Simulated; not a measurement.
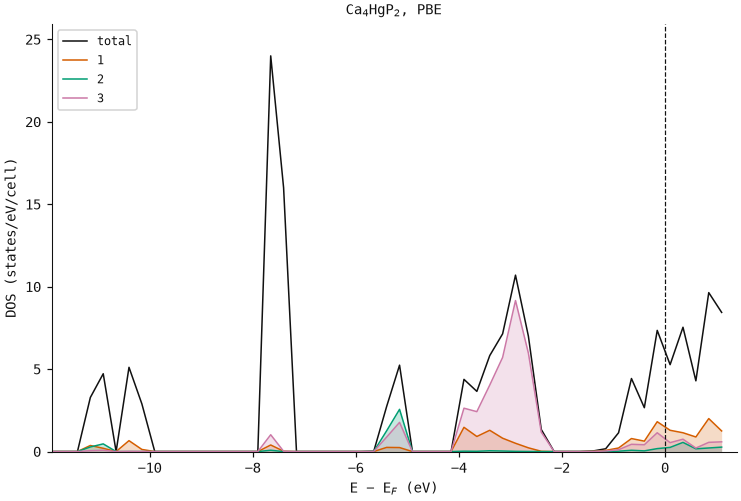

Density of states. Energies are counted from the Fermi level. The partial curves are projected on Löwdin-orthogonalised atomic shells; they sum to less than the total at higher energies, where shells without a projector contribute.

Structure: Ca₄HgP₂, space group R-3m, 7 atoms in the cell, a structure borrowed from another compound.

DFT with PBE, PAW plane waves, no spin polarisation, 8×8×4 k mesh, 420 eV cutoff.

Q: The numbered curves are projections. Which is which? The candidates: Ca 4s, Hg 6s, P 3p.

A: 1 is Ca 4s; 2 is Hg 6s; 3 is P 3p.

Q: What is the density of states at the Fermi level?

A: It is a metal. The density of states at the Fermi level is about 6.3 per eV and cell (mean within 0.25 eV), or 0.9 per atom.

The structure was built from a prototype or by substitution, so it need not be a known phase. The atoms aren't at rest in this cell (largest force 0.9 eV/Å), so the relaxed material can differ. Spin-orbit coupling is left out, which matters for Hg.

Run time: the run behind this (7 atoms in its input) took 83 s on one thread (processor not recorded). The program was a development build.
